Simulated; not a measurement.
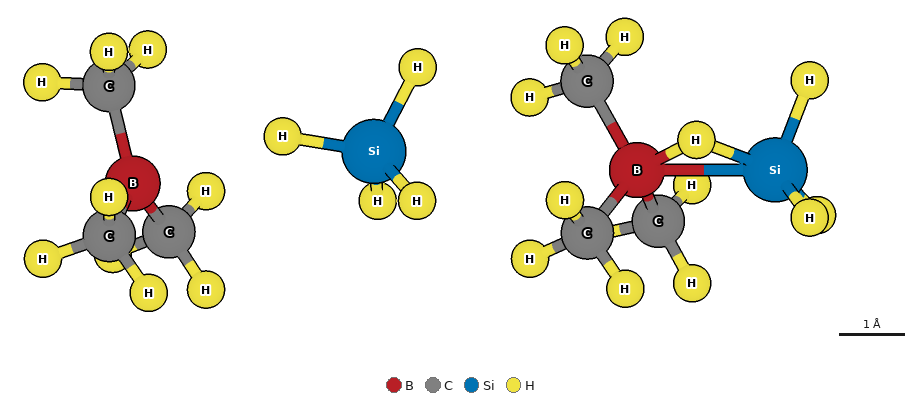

Two geometries of C3H13BSi (started from a transition state, displaced along its imaginary mode), drawn at one scale. One is the start of a relaxation, the other its converged end. A ball-and-stick model, seen at a tilt.

Computed with RKS PBE0-D4/def2-TZVP. Set-up: force threshold 0.005 eV/Å; at most 200 steps.

**Which of the two is the end point?**

The left one is the relaxed one. The energy falls by 23.9 kcal/mol in 17 accepted moves (18 points after the start). Largest force component: 2.1 eV/Å at the start, 0.0029 eV/Å at the end. The line search rejected the trial step at point 9 of the run, counted from 0. The largest moves after the best rigid fit, 1.15 Å, are those of H atoms. By element the largest moves are H 1.15 Å, Si 1.07 Å, B 0.80 Å, C 0.56 Å. Some distances before and after: B–Si 2.150 → 3.874 Å, C–Si 2.390 → 4.010 Å, B–H 1.296 → 2.726 Å, B–C 1.628 → 1.571 Å. Bonds break: B–H (1.30 → 2.73 Å), B–Si (2.15 → 3.87 Å). Bond angles that change, for instance: H–Si–H 151.9° → 109.6°, H–Si–H 92.2° → 109.2°, C–B–C 109.7° → 119.8°. The run took about 50 s of wall time on a shared GPU.

Hardware: one NVIDIA H100 GPU, with 4 threads of AMD EPYC 7R13. The host and GPU were shared, and the program was a development build.
